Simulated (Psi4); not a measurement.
**Geometry relaxation of CH5Si (part 1 of 4)**

CH5Si, multiplicity 2, SMILES C[SiH2], computed with B3LYP/def2-SVP, UKS, dispersion D3(BJ) (Psi4 1.11).

The geometry comes from this level: PBE0-D4/def2-TZVP.

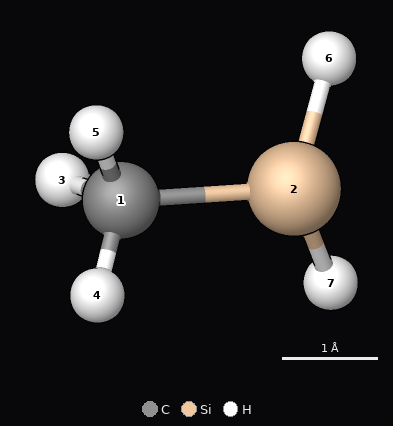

The structure as given in the input (ball-and-stick view, seen at a tilt; atoms are numbered from 1 in the order of the input). Bond lengths as drawn: C–H 1.09 Å, C–Si 1.87 Å and H–Si 1.49 Å.

Input (job.py)
```python
import psi4

psi4.set_memory('1600 MB')
psi4.set_num_threads(1)
psi4.core.set_output_file('ch5si.out', False)

m = psi4.geometry("""
0 2
C     -0.122600    -0.803200     0.095200
Si     0.176200     1.034800     0.314000
H     -0.204800    -1.054900    -0.966600
H      0.699200    -1.383300     0.519500
H     -1.047100    -1.107700     0.589500
H     -0.951500     1.846400    -0.225700
H      1.450600     1.468000    -0.326000
""")

psi4.set_options(dict(basis='def2-SVP', reference='uks', geom_maxiter=60))

energy_value, wavefunction = psi4.optimize("B3LYP-D3(BJ)", return_wfn=True)
print(f'B3LYP-D3(BJ) energy: {energy_value:.10f} Eh')
m.save_xyz_file('final.xyz', False)
```

Launch command:
```bash
python job.py
```

What the program printed
```
gradient() will perform analytic gradient computation.

   => Loading Basis Set <=

    Name: DEF2-SVP
    Role: ORBITAL
    Keyword: BASIS

   => B3LYP-D3(BJ): Empirical Dispersion <=

        s6 =       1.000000
        s8 =       1.988900
        a1 =       0.398100
        a2 =       4.421100

         ---------------------------------------------------------
                                   SCF
                              UKS Reference
                        1 Threads,   1525 MiB Core
         ---------------------------------------------------------

  ==> Geometry <==

    Molecular point group: c1
    Full point group: C1

    Geometry (in Angstrom), charge = 0, multiplicity = 2:

       Center              X                  Y                   Z               Mass
    ------------   -----------------  -----------------  -----------------  -----------------
         C           -0.198224469615    -1.227022422544    -0.116161320857    12.000000000000
         SI           0.100575530385     0.610977577456     0.102638679143    27.976926534650
         H           -0.280424469615    -1.478722422544    -1.177961320857     1.007825032230
         H            0.623575530385    -1.807122422544     0.308138679143     1.007825032230
         H           -1.122724469615    -1.531522422544     0.378138679143     1.007825032230
         H           -1.027124469615     1.422577577456    -0.437061320857     1.007825032230
         H            1.374975530385     1.044177577456    -0.537361320857     1.007825032230

  Running in c1 symmetry.

  Rotational constants: A =      2.43780  B =      0.39214  C =      0.37297 [cm^-1]
  Rotational constants: A =  73083.40454  B =  11756.09873  C =  11181.40583 [MHz]
  Nuclear repulsion =   55.683077117445883

  Charge       = 0
  Multiplicity = 2
  Electrons    = 25
  Nalpha       = 13
  Nbeta        = 12

  ==> Algorithm <==

  SCF Algorithm Type is DF.
  DIIS enabled.
  MOM disabled.
  Fractional occupation disabled.
  Guess Type is SAD.
  Energy threshold   = 1.00e-08
  Density threshold  = 1.00e-08
  Integral threshold = 1.00e-12

  ==> Primary Basis <==

  Basis Set: DEF2-SVP
    Blend: DEF2-SVP
    Number of shells: 29
    Number of basis functions: 57
    Number of Cartesian functions: 59
    Spherical Harmonics?: true
    Max angular momentum: 2

  ==> DFT Potential <==

   => LibXC <=

    Version 7.1.2

   => Composite Functional: B3LYP-D3BJ2B <=

    B3LYP-d3bj2b Hyb-GGA Exchange-Correlation Functional

    Deriv               =              1
    GGA                 =           TRUE
    Meta                =          FALSE

    Exchange Hybrid     =           TRUE
    MP2 Hybrid          =          FALSE

   => Exchange Functionals <=

    0.0800   Slater exchange
    0.7200         Becke 88

   => Exact (HF) Exchange <=

    0.2000               HF

   => Correlation Functionals <=

    0.1900   Vosko, Wilk & Nusair (VWN5_RPA)
    0.8100   Lee, Yang & Parr

   => LibXC Density Thresholds  <==

    XC_HYB_GGA_XC_B3LYP:  1.00E-15

   => Molecular Quadrature <=

    Radial Scheme          =       TREUTLER
    Pruning Scheme         =           NONE
    Nuclear Scheme         =       TREUTLER

    Blocking Scheme        =         OCTREE
    BS radius alpha        =              1
    Pruning alpha          =              1
    Radial Points          =             75
    Spherical Points       =            302
    Total Points           =         151998
    Total Blocks           =           1196
    Max Points             =            256
    Max Functions          =             57
    Weights Tolerance      =       1.00E-15

   => Loading Basis Set <=

    Name: (DEF2-SVP AUX)
    Role: JKFIT
    Keyword: DF_BASIS_SCF

  ==> Integral Setup <==

  DFHelper Memory: AOs need 0.008 GiB; user supplied 0.893 GiB.
  SCF_SUBTYPE=INCORE selected. In-core MEM_DF algorithm will be used.
  Using in-core AOs.

  ==> MemDFJK: Density-Fitted J/K Matrices <==

    J tasked:                   Yes
    K tasked:                   Yes
    wK tasked:                   No
    Memory [MiB]:               913
    Algorithm:                 Core
    Schwarz Cutoff:           1E-12
    Mask sparsity (%):       0.0616
    Fitting Condition:        1E-10

   => Auxiliary Basis Set <=

  Basis Set: (DEF2-SVP AUX)
    Blend: DEF2-UNIVERSAL-JKFIT
    Number of shells: 93
    Number of basis functions: 293
    Number of Cartesian functions: 344
    Spherical Harmonics?: true
    Max angular momentum: 4

  Cached 100.0% of DFT collocation blocks in 0.225 [GiB].

  Minimum eigenvalue in the overlap matrix is 1.2177365712E-02.
  Reciprocal condition number of the overlap matrix is 2.3333394966E-03.
    Using symmetric orthogonalization.

  ==> Pre-Iterations <==

  SCF Guess: Superposition of Atomic Densities via on-the-fly atomic UHF (no occupation information).

   -------------------------
    Irrep   Nso     Nmo
   -------------------------
     A         57      57
   -------------------------
    Total      57      57
   -------------------------

  ==> Iterations <==

                           Total Energy        Delta E     RMS |[F,P]|

   @DF-UKS iter SAD:  -329.98568622159576   -3.29986e+02   0.00000e+00
   @DF-UKS iter   1:  -330.23684303751355   -2.51157e-01   1.12363e-02 DIIS/ADIIS
   @DF-UKS iter   2:  -330.09927349155612    1.37570e-01   1.32627e-02 DIIS/ADIIS
   @DF-UKS iter   3:  -330.46095024331061   -3.61677e-01   7.47432e-04 DIIS/ADIIS
   @DF-UKS iter   4:  -330.46233755389466   -1.38731e-03   1.83716e-04 DIIS/ADIIS
   @DF-UKS iter   5:  -330.46242980089465   -9.22470e-05   4.24495e-05 DIIS
   @DF-UKS iter   6:  -330.46243390605616   -4.10516e-06   6.85973e-06 DIIS
   @DF-UKS iter   7:  -330.46243406103457   -1.54978e-07   1.19393e-06 DIIS
   @DF-UKS iter   8:  -330.46243406676768   -5.73311e-09   4.49563e-07 DIIS
   @DF-UKS iter   9:  -330.46243406742570   -6.58019e-10   8.62924e-08 DIIS
   @DF-UKS iter  10:  -330.46243406745617   -3.04681e-11   1.94527e-08 DIIS
   @DF-UKS iter  11:  -330.46243406745708   -9.09495e-13   3.61600e-09 DIIS
  Energy and wave function converged.

  ==> Post-Iterations <==

   Electrons on quadrature grid:
      Nalpha   =   12.9999987605 ; deviation = -1.240e-06
      Nbeta    =   12.0000022830 ; deviation = 2.283e-06
      Ntotal   =   25.0000010434 ; deviation = 1.043e-06

   @Spin Contamination Metric:   1.365040333E-03
   @S^2 Expected:                7.500000000E-01
   @S^2 Observed:                7.513650403E-01
   @S   Expected:                5.000000000E-01
   @S   Observed:                5.000000000E-01

    Orbital Energies [Eh]
    ---------------------

    Alpha Occupied:

       1A    -66.108036     2A    -10.180621     3A     -5.279297
       4A     -3.644792     5A     -3.639340     6A     -3.639014
       7A     -0.700879     8A     -0.509085     9A     -0.417188
      10A     -0.415261    11A     -0.339974    12A     -0.334597
      13A     -0.204340

    Alpha Virtual:

      14A      0.037381    15A      0.069528    16A      0.082081
      17A      0.115290    18A      0.122740    19A      0.123570
      20A      0.196454    21A      0.313127    22A      0.356428
      23A      0.372178    24A      0.377841    25A      0.398878
      26A      0.512181    27A      0.534400    28A      0.542658
      29A      0.591982    30A      0.595427    31A      0.620694
      32A      0.662640    33A      0.667683    34A      0.678143
      35A      0.837162    36A      0.892853    37A      0.893930
      38A      1.218927    39A      1.233517    40A      1.460535
      41A      1.526376    42A      1.566450    43A      1.586027
      44A      1.693920    45A      1.745299    46A      1.752717
      47A      1.833245    48A      1.957084    49A      1.961276
      50A      2.023312    51A      2.173066    52A      2.250040
      53A      2.425805    54A      2.437476    55A      2.682058
      56A      2.902434    57A      2.906274

    Beta Occupied:

       1A    -66.104703     2A    -10.180110     3A     -5.275260
       4A     -3.636932     5A     -3.636624     6A     -3.634780
       7A     -0.697480     8A     -0.490600     9A     -0.415800
      10A     -0.409617    11A     -0.333680    12A     -0.329227

    Beta Virtual:

      13A     -0.087644    14A      0.045643    15A      0.086680
      16A      0.092941    17A      0.122890    18A      0.124812
      19A      0.126413    20A      0.210663    21A      0.315483
      22A      0.367630    23A      0.388773    24A      0.393856
      25A      0.430146    26A      0.522677    27A      0.549998
      28A      0.559486    29A      0.605797    30A      0.609709
      31A      0.639019    32A      0.664273    33A      0.668337
      34A      0.687501    35A      0.841955    36A      0.903154
      37A      0.903303    38A      1.220594    39A      1.238866
      40A      1.466698    41A      1.528041    42A      1.573671
      43A      1.592939    44A      1.699406    45A      1.747523
      46A      1.754399    47A      1.835942    48A      1.960834
      49A      1.963146    50A      2.029121    51A      2.180255
      52A      2.252648    53A      2.427099    54A      2.439727
      55A      2.684122    56A      2.904831    57A      2.906915

    Final Occupation by Irrep:
              A
    DOCC [    12 ]
    SOCC [     1 ]
    NA   [    13 ]
    NB   [    12 ]

  @DF-UKS Final Energy:  -330.46243406745708

   => Energetics <=

    Nuclear Repulsion Energy =             55.6830771174458832
    One-Electron Energy =                -565.4854611492628464
    Two-Electron Energy =                 202.0790172568492551
    DFT Exchange-Correlation Energy =     -22.7322471197622136
    Empirical Dispersion Energy =          -0.0068201727271493
    VV10 Nonlocal Energy =                  0.0000000000000000
    Total Energy =                       -330.4624340674571386

  UHF NO Occupations:
  HONO-2 :   11  A 1.9999280
  HONO-1 :   12  A 1.9994892
  HONO-0 :   13  A 1.0000000
  LUNO+0 :   14  A 0.0005108
  LUNO+1 :   15  A 0.0000720
  LUNO+2 :   16  A 0.0000713
  LUNO+3 :   17  A 0.0000251

Computation Completed

Properties will be evaluated at   0.000000,   0.000000,   0.000000 [a0]

Properties computed using the SCF density matrix

 Multipole Moments:

 ------------------------------------------------------------------------------------
     Multipole            Electronic (a.u.)      Nuclear  (a.u.)        Total (a.u.)
 ------------------------------------------------------------------------------------

 L = 1.  Multiply by 2.5417464519 to convert [e a0] to [Debye]
 Dipole X            :          0.3494800           -0.4025339           -0.0530538
 Dipole Y            :          1.8587939           -2.1903070           -0.3315131
 Dipole Z            :          1.3490456           -1.3721925           -0.0231469
 Magnitude           :                                                    0.3365285

 ------------------------------------------------------------------------------------

	total time  =          6 seconds =       0.10 minutes

         ------------------------------------------------------------
                                   SCF GRAD
         ------------------------------------------------------------

  ==> Geometry <==

    Molecular point group: c1
    Full point group: C1

    Geometry (in Angstrom), charge = 0, multiplicity = 2:

       Center              X                  Y                   Z               Mass
    ------------   -----------------  -----------------  -----------------  -----------------
         C           -0.198224469615    -1.227022422544    -0.116161320857    12.000000000000
         SI           0.100575530385     0.610977577456     0.102638679143    27.976926534650
         H           -0.280424469615    -1.478722422544    -1.177961320857     1.007825032230
         H            0.623575530385    -1.807122422544     0.308138679143     1.007825032230
         H           -1.122724469615    -1.531522422544     0.378138679143     1.007825032230
         H           -1.027124469615     1.422577577456    -0.437061320857     1.007825032230
         H            1.374975530385     1.044177577456    -0.537361320857     1.007825032230

  Nuclear repulsion =   55.683077117445883

  ==> Basis Set <==

  Basis Set: DEF2-SVP
    Blend: DEF2-SVP
    Number of shells: 29
    Number of basis functions: 57
    Number of Cartesian functions: 59
    Spherical Harmonics?: true
    Max angular momentum: 2

  ==> DFJKGrad: Density-Fitted SCF Gradients <==

    Gradient:                    1
    J tasked:                  Yes
    K tasked:                  Yes
    wK tasked:                  No
    Integrals threads:           1
    Memory [MiB]:             1144
    Schwarz Cutoff:          1E-12
    Fitting Condition:       1E-10

   => Auxiliary Basis Set <=

  Basis Set: (DEF2-SVP AUX)
    Blend: DEF2-UNIVERSAL-JKFIT
    Number of shells: 93
    Number of basis functions: 293
    Number of Cartesian functions: 344
    Spherical Harmonics?: true
    Max angular momentum: 4

   => Molecular Quadrature <=

    Radial Scheme          =       TREUTLER
    Pruning Scheme         =           NONE
    Nuclear Scheme         =       TREUTLER

    Blocking Scheme        =         OCTREE
    BS radius alpha        =              1
    Pruning alpha          =              1
    Radial Points          =             75
    Spherical Points       =            302
    Total Points           =         151998
    Total Blocks           =           1196
    Max Points             =            256
    Max Functions          =             57
    Weights Tolerance      =       1.00E-15

  -Total Gradient:
     Atom            X                  Y                   Z
    ------   -----------------  -----------------  -----------------
       1       -0.000267743078    -0.001296242177    -0.000385925698
       2       -0.000699834750    -0.004013517959    -0.002586382346
       3        0.000509370422     0.001624708773     0.006142595781
       4       -0.004631349473     0.003543202180    -0.002327799132
       5        0.005334821475     0.001986289564    -0.002745813406
       6        0.001690179586    -0.001202119699     0.000870827050
       7       -0.001935233300    -0.000641078317     0.001032937906

	total time  =          1 seconds =       0.02 minutes

    			-----------------------------------------

    			 OPTKING 3.0: for geometry optimizations

    			        with contributions from

    			-----------------------------------------

	                            ===> Fragment 1 <==

	 Z (Atomic Numbers)          Masses                          Geom
	       6.000000            12.000000         -0.37458996 -2.31873633 -0.21951308
	      14.000000            27.976927          0.19006021  1.15458029  0.19395899
	       1.000000             1.007825         -0.52992545 -2.79438039 -2.22602428
	       1.000000             1.007825          1.17838697 -3.41496645  0.58229771
	       1.000000             1.007825         -2.12164176 -2.89415793  0.71457854
	       1.000000             1.007825         -1.94098394  2.68828201 -0.82592620
	       1.000000             1.007825          2.59832718  1.97320965 -1.01546573

	 - Coordinate -           - BOHR/RAD -       - ANG/DEG -
	 R(1,2)           =         3.543123           1.874940
	 R(1,3)           =         2.067959           1.094317
	 R(1,4)           =         2.063094           1.091743
	 R(1,5)           =         2.062966           1.091674
	 R(2,6)           =         2.816692           1.490529
	 R(2,7)           =         2.816489           1.490422
	 B(1,2,6)         =         1.950829         111.774245
	 B(1,2,7)         =         1.950974         111.782578
	 B(2,1,3)         =         1.929088         110.528626
	 B(2,1,4)         =         1.934319         110.828341
	 B(2,1,5)         =         1.934304         110.827474
	 B(3,1,4)         =         1.887488         108.145095
	 B(3,1,5)         =         1.887639         108.153770
	 B(4,1,5)         =         1.889447         108.257338
	 B(6,2,7)         =         1.910462         109.461423
	 D(3,1,2,6)       =         1.075959          61.647920
	 D(3,1,2,7)       =        -1.072400         -61.443973
	 D(4,1,2,6)       =        -3.114854        -178.468009
	 D(4,1,2,7)       =         1.019972          58.440099
	 D(5,1,2,6)       =        -1.016592         -58.246450
	 D(5,1,2,7)       =         3.118234         178.661658
```

Cost: the Psi4 run behind this (7 atoms in its input) needed 17 s (wall time) on one thread of Intel Xeon 6975P-C (Granite Rapids). The host was shared, so the time is rough.
